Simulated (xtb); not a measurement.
**TiH4O4 (Ti(OH)4) at GFN1-xTB**

Aim: the vertical ionisation energy of TiH4O4 (Ti(OH)4) at GFN1-xTB, from 2 runs. 

Program for the calculation: xtb 6.7.1.

### Step 1. The structure to begin with

TiH4O4: 9 atoms, total charge 0, spin state singlet. As SMILES, `[OH][Ti]([OH])([OH])[OH]`. Geometry: a GFN2-xTB relaxation, a rough one for these elements and not checked as a minimum. This is one conformer, not always the lowest.

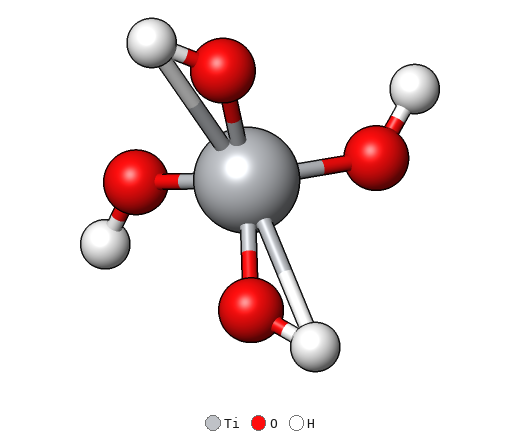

Viewed from a chosen angle; titanium light grey, oxygen red, hydrogen white.

### Step 2. Energy and gradient at GFN1-xTB

.CHRG

```
0
```

.UHF

```
0
```

input.xyz

```xyz
9
H4O4Ti
Ti     0.003180     0.005700     0.000060
O     -0.073350     0.060460     1.731890
H     -0.788260     0.392900     2.281850
O      1.670080    -0.010210    -0.470720
H      2.438550     0.386960    -0.052740
O     -0.850420     1.380740    -0.618810
H     -1.306360     1.494790    -1.456910
O     -0.746560    -1.424960    -0.632650
H     -0.346870    -2.286400    -0.781960
```

Command:

```console
xtb input.xyz --grad --json --gfn 1 > input.out
```

Log:

```text
* xtb version 6.7.1
[...]
          :  # basis functions                  34          :
[...]
          :  # electrons                        32          :
[...]
          :  Hamiltonian                  GFN1-xTB          :
[...]
          :  net charge                          0          :
          :  unpaired electrons                  0          :
[...]
   *** convergence criteria satisfied after 21 iterations ***
[...]
         ::                     SUMMARY                     ::
         :::::::::::::::::::::::::::::::::::::::::::::::::::::
         :: total energy             -22.363783356814 Eh    ::
         :: gradient norm              0.016444050605 Eh/a0 ::
         :: HOMO-LUMO gap              4.690826503650 eV    ::
         ::.................................................::
         :: SCC energy               -22.486923739164 Eh    ::
         :: -> electrostatic           0.242896810792 Eh    ::
         :: repulsion energy           0.125544273717 Eh    ::
         :: dispersion energy         -0.002403891367 Eh    ::
         :: halogen bond corr.         0.000000000000 Eh    ::
         :: add. restraining           0.000000000000 Eh    ::
         :: total charge               0.000000000000 e     ::
         :::::::::::::::::::::::::::::::::::::::::::::::::::::
[...]
        16        2.0000           -0.4886500             -13.2968 (HOMO)
        17                         -0.3162653              -8.6060 (LUMO)
[...]
     #   Z sym  total        # sym  WBO       # sym  WBO       # sym  WBO
 ---------------------------------------------------------------------------
     1  22      4.687 --     4      1.143     6      1.142     2      1.142
                             8      1.141
     2   8      2.089 --     1      1.142     3      0.822
     3   1      0.856 --     2      0.822
     4   8      2.090 --     1      1.143     5      0.821
     5   1      0.856 --     4      0.821
     6   8      2.090 --     1      1.142     7      0.822
     7   1      0.856 --     6      0.822
     8   8      2.089 --     1      1.141     9      0.822
     9   1      0.856 --     8      0.822
 ---------------------------------------------------------------------------
[...]
          | TOTAL ENERGY              -22.363783356814 Eh   |
          | GRADIENT NORM               0.016444050605 Eh/α |
          | HOMO-LUMO GAP               4.690826503650 eV   |
           -------------------------------------------------
[...]
```

Standard error:

```text
normal termination of xtb
```

It took 0.021 s on 1 thread of Arm Neoverse V2, shared host.

### Step 3. The doublet cation at the same level

xtb.inp

```
$chrg 1
$spin 1
$end
```

struc.xyz

```xyz
9
H4O4Ti
Ti     0.00318     0.00570     0.00006
O     -0.07335     0.06046     1.73189
H     -0.78826     0.39290     2.28185
O      1.67008    -0.01021    -0.47072
H      2.43855     0.38696    -0.05274
O     -0.85042     1.38074    -0.61881
H     -1.30636     1.49479    -1.45691
O     -0.74656    -1.42496    -0.63265
H     -0.34687    -2.28640    -0.78196
```

Command:

```console
xtb --input xtb.inp --grad --gfn 1 -P 1 -- struc.xyz > struc.out
```

Log:

```text
* xtb version 6.7.1
[...]
          :  # basis functions                  34          :
[...]
          :  # electrons                        31          :
[...]
          :  Hamiltonian                  GFN1-xTB          :
[...]
          :  net charge                          1          :
          :  unpaired electrons                  1          :
[...]
   *** convergence criteria satisfied after 29 iterations ***
[...]
         ::                     SUMMARY                     ::
         :::::::::::::::::::::::::::::::::::::::::::::::::::::
         :: total energy             -21.750184866243 Eh    ::
         :: gradient norm              0.032525479407 Eh/a0 ::
         :: HOMO-LUMO gap              5.201615229894 eV    ::
         ::.................................................::
         :: SCC energy               -21.873325248592 Eh    ::
         :: -> electrostatic           0.258838168397 Eh    ::
         :: repulsion energy           0.125544273717 Eh    ::
         :: dispersion energy         -0.002403891367 Eh    ::
         :: halogen bond corr.         0.000000000000 Eh    ::
         :: add. restraining           0.000000000000 Eh    ::
         :: total charge               1.000000000000 e     ::
         :::::::::::::::::::::::::::::::::::::::::::::::::::::
[...]
        16        1.4844           -0.7411609             -20.1680 (HOMO)
        17                         -0.5500050             -14.9664 (LUMO)
[...]
     #   Z sym  total        # sym  WBO       # sym  WBO       # sym  WBO
 ---------------------------------------------------------------------------
     1  22      4.459 --     4      1.093     6      1.090     2      1.086
                             8      1.085
     2   8      2.084 --     1      1.086     3      0.760
     3   1      0.789 --     2      0.760
     4   8      2.085 --     1      1.093     5      0.759
     5   1      0.788 --     4      0.759
     6   8      2.084 --     1      1.090     7      0.759
     7   1      0.789 --     6      0.759
     8   8      2.083 --     1      1.085     9      0.760
     9   1      0.789 --     8      0.760
 ---------------------------------------------------------------------------
[...]
          | TOTAL ENERGY              -21.750184866243 Eh   |
          | GRADIENT NORM               0.032525479407 Eh/α |
          | HOMO-LUMO GAP               5.201615229894 eV   |
           -------------------------------------------------
[...]
```

Standard error:

```text
normal termination of xtb
```

It took 0.021 s on 1 thread of Arm Neoverse V2, shared host.

### Step 4. Summary of results

At GFN1-xTB:

| quantity | value |
| --- | --- |
| singlet TiH4O4: total energy | -22.36378 Eh |
| singlet TiH4O4: dipole moment | 0.07 D |
| singlet TiH4O4: HOMO energy | -13.30 eV |
| singlet TiH4O4: LUMO energy | -8.61 eV |
| singlet TiH4O4: HOMO–LUMO gap | 4.69 eV |
| singlet TiH4O4: dispersion energy | -6.31 kJ/mol |
| singlet TiH4O4: largest force on an atom | 0.376 eV/Å |
| doublet cation: total energy | -21.75018 Eh |
| doublet cation: HOMO energy (partly filled) | -20.17 eV |
| doublet cation: LUMO energy | -14.97 eV |
| doublet cation: dispersion energy | -6.31 kJ/mol |
| doublet cation: largest force on an atom | 0.596 eV/Å |
| vertical ionisation energy (to the doublet cation) | 16.697 eV |

In words: The vertical ionisation energy comes to 16.70 eV (385 kcal/mol). The largest force (singlet TiH4O4) is 0.38 eV/Å: the shape isn't a stationary point for this species at this level. No empirical shift is applied, and without it xTB methods put this difference several eV too high. Mulliken charges (singlet TiH4O4) run from -0.62 on O8 to +0.99 on Ti1. Mulliken charges (doublet cation) run from -0.48 on O4 to +1.11 on Ti1.
